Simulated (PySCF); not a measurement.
# Geometry relaxation of C6H9

C6H9, multiplicity 2, SMILES [C]1=CCCCC1, computed with PBE0-D3(BJ)/def2-SVP geometry optimisation, gas phase (PySCF 2.14.0).

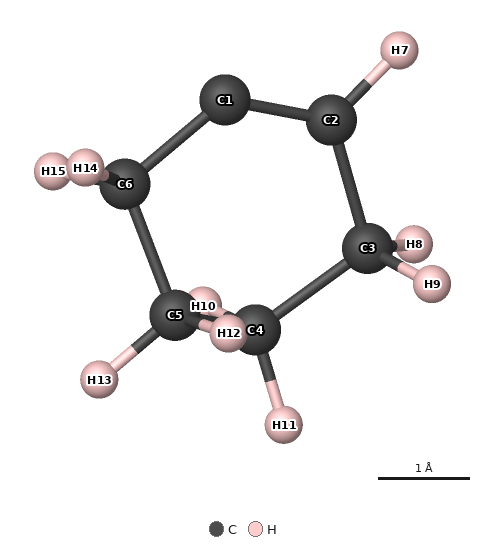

The starting structure (ball-and-stick view, seen at a tilt; atoms are numbered from 1 in the order of the input). Bond lengths as drawn: C–C 1.30 to 1.54 Å and C–H 1.08 to 1.09 Å.

**Key numbers**

- outcome: converged
- total energy: −233.526469 hartree
- ⟨S²⟩: 0.764
- dipole moment: 1.20 D
- point group: C1
- hardware: 1 CPU thread, shared host
- wall time: 37 s
- peak memory: 0.57 GiB

**The input**
```
{"job": {"xc": "PBE0", "basis": "def2-SVP", "d3": "d3bj", "grid": 1, "kind": "geom"}, "charge": 0, "multiplicity": 2}
C     -0.018112     1.435967     0.315184
C      1.187003     0.955170     0.279803
C      1.420334    -0.520000    -0.036386
C      0.163082    -1.137697    -0.642064
C     -1.078821    -0.754691     0.157888
C     -1.302624     0.772210     0.085590
H      2.070795     1.541367     0.482752
H      2.263259    -0.614786    -0.724235
H      1.686422    -1.029486     0.894881
H      0.046792    -0.782852    -1.668775
H      0.265595    -2.225500    -0.670811
H     -0.942122    -1.045803     1.201121
H     -1.959431    -1.269823    -0.231448
H     -2.040273     1.073510     0.834032
H     -1.691115     1.052659    -0.898426
```

The first line tells a small driver script what to run in PySCF; the rest is the geometry in Å.

Launch command:
```bash
OMP_NUM_THREADS=1 python <driver script> task.json out
```

**Output**
```
step   0  E = -233.52443783  max force = 0.021419
step   1  E = -233.52642927  max force = 0.003517
step   2  E = -233.52646967  max force = 0.000212
step   3  E = -233.52646862  max force = 0.000058
optimisation converged
```

**Trajectory as extended XYZ (Å, eV, eV/Å), 4 frames, from step=0 to step=3**
```
15
Properties=species:S:1:pos:R:3:forces:R:3 step=0 energy=-6354.52362
C    -0.0181    1.4360    0.3152   -0.9458   0.6237   0.0088
C     1.1870    0.9552    0.2798    1.1014  -1.0224  -0.1169
C     1.4203   -0.5200   -0.0364   -0.6304   0.5346  -0.1394
C     0.1631   -1.1377   -0.6421    0.0664   0.0243   0.5741
C    -1.0788   -0.7547    0.1579    0.2271   0.4469  -0.4991
C    -1.3026    0.7722    0.0856    0.0820  -0.4192   0.2010
H     2.0708    1.5414    0.4828    0.4331   0.4650   0.1470
H     2.2633   -0.6148   -0.7242    0.3147  -0.0862  -0.1433
H     1.6864   -1.0295    0.8949    0.1924  -0.2364   0.2398
H     0.0468   -0.7829   -1.6688   -0.0266   0.0432  -0.3754
H     0.2656   -2.2255   -0.6708    0.0193  -0.2977  -0.1171
H    -0.9421   -1.0458    1.2011   -0.0238  -0.1325   0.3572
H    -1.9594   -1.2698   -0.2314   -0.2852  -0.1885  -0.0253
H    -2.0403    1.0735    0.8340   -0.2952   0.1398   0.1441
H    -1.6911    1.0527   -0.8984   -0.2295   0.1054  -0.2557
15
Properties=species:S:1:pos:R:3:forces:R:3 step=1 energy=-6354.57781
C    -0.0130    1.4424    0.3146    0.0506   0.0066   0.0125
C     1.2119    0.9484    0.2884   -0.0312   0.1809   0.0112
C     1.4231   -0.5099   -0.0424    0.1476  -0.1738   0.0418
C     0.1659   -1.1444   -0.6308   -0.0196   0.0176  -0.1102
C    -1.0876   -0.7466    0.1408   -0.0477  -0.0910   0.0938
C    -1.3083    0.7748    0.0951   -0.0712   0.0600  -0.0581
H     2.0896    1.5727    0.5035   -0.0373  -0.0499  -0.0043
H     2.2718   -0.6171   -0.7421   -0.0502   0.0019   0.0352
H     1.7275   -1.0470    0.8787   -0.0025   0.0348  -0.0625
H     0.0554   -0.8163   -1.6814    0.0106  -0.0264   0.0505
H     0.2698   -2.2414   -0.6559    0.0019   0.0255   0.0071
H    -0.9787   -1.0583    1.1960   -0.0158   0.0157  -0.0604
H    -1.9759   -1.2674   -0.2547    0.0325   0.0188   0.0132
H    -2.0509    1.0822    0.8523    0.0209  -0.0151  -0.0164
H    -1.7275    1.0772   -0.8836    0.0114  -0.0054   0.0466
15
Properties=species:S:1:pos:R:3:forces:R:3 step=2 energy=-6354.57891
C    -0.0148    1.4440    0.3112    0.0054   0.0020  -0.0018
C     1.2104    0.9523    0.2866   -0.0009  -0.0043   0.0020
C     1.4264   -0.5120   -0.0396    0.0004   0.0109   0.0031
C     0.1676   -1.1455   -0.6290   -0.0017  -0.0050  -0.0097
C    -1.0888   -0.7474    0.1405   -0.0012  -0.0052   0.0081
C    -1.3109    0.7758    0.0914   -0.0007   0.0011  -0.0016
H     2.0879    1.5731    0.5042   -0.0049  -0.0021   0.0001
H     2.2723   -0.6180   -0.7398   -0.0032  -0.0003   0.0000
H     1.7325   -1.0443    0.8807    0.0016   0.0007   0.0002
H     0.0599   -0.8213   -1.6793    0.0019  -0.0043   0.0031
H     0.2713   -2.2422   -0.6502   -0.0008   0.0056   0.0006
H    -0.9837   -1.0572    1.1946   -0.0032   0.0008  -0.0042
H    -1.9747   -1.2682   -0.2575    0.0032   0.0012   0.0006
H    -2.0516    1.0818    0.8498    0.0040  -0.0019  -0.0026
H    -1.7313    1.0776   -0.8852    0.0001   0.0008   0.0019
15
Properties=species:S:1:pos:R:3:forces:R:3 step=3 energy=-6354.57888
C    -0.0164    1.4446    0.3101    0.0011  -0.0030  -0.0009
C     1.2090    0.9535    0.2873   -0.0007   0.0010  -0.0001
C     1.4267   -0.5102   -0.0387   -0.0027  -0.0002   0.0010
C     0.1689   -1.1462   -0.6280   -0.0009   0.0022   0.0019
C    -1.0886   -0.7483    0.1399    0.0016   0.0017  -0.0018
C    -1.3116    0.7749    0.0896    0.0011  -0.0006   0.0009
H     2.0857    1.5749    0.5060   -0.0004   0.0005   0.0004
H     2.2723   -0.6153   -0.7394    0.0010   0.0008  -0.0005
H     1.7342   -1.0419    0.8815    0.0008  -0.0001   0.0006
H     0.0618   -0.8245   -1.6789    0.0001  -0.0005  -0.0014
H     0.2738   -2.2426   -0.6469    0.0007  -0.0011   0.0003
H    -0.9851   -1.0574    1.1942   -0.0004  -0.0001   0.0012
H    -1.9736   -1.2696   -0.2590   -0.0003  -0.0004  -0.0004
H    -2.0528    1.0804    0.8476   -0.0004   0.0001  -0.0001
H    -1.7319    1.0761   -0.8871   -0.0007  -0.0001  -0.0010
```

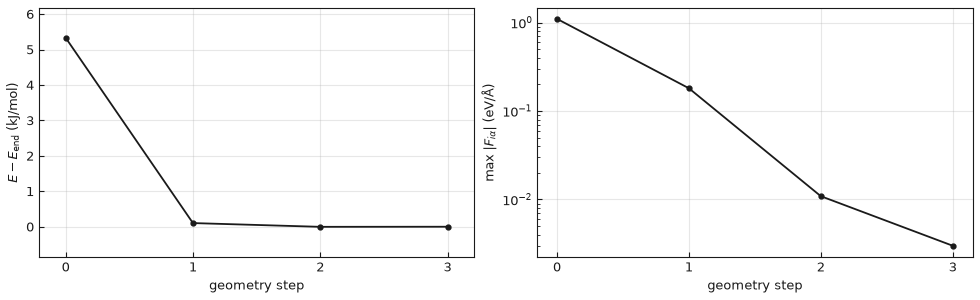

Progress of the relaxation, step by step (steps are counted from 0).

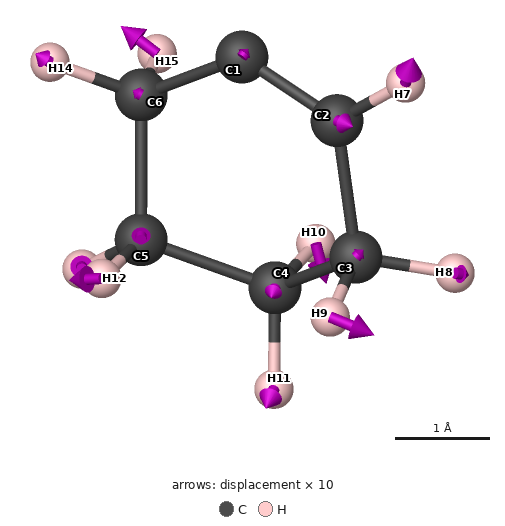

The starting structure with the displacements as pink arrows, magnified 10 times (ball-and-stick view, seen at a tilt). The two geometries are laid on each other by the best rigid fit. After 3 geometry steps the energy has fallen by 5.33 kJ/mol. Largest force component: 1.1 eV/Å at the start, 0.003 eV/Å at the end. The largest move after the best rigid fit is that of H9, 0.052 Å. Largest moves by element: H 0.052 Å, C 0.024 Å. Among the contacts that change: C1–C2 1.298 → 1.320 Å, C2–H7 1.080 → 1.097 Å, C3–H9 1.094 → 1.106 Å, C2–C3 1.527 → 1.515 Å. Among the angles that change: C3–C2–H7 116.0° → 118.4°. (Atoms are counted from 1 in the order of the input.)

Hardware: one thread of Intel Xeon at 2.6 GHz. The machine was shared with other jobs.
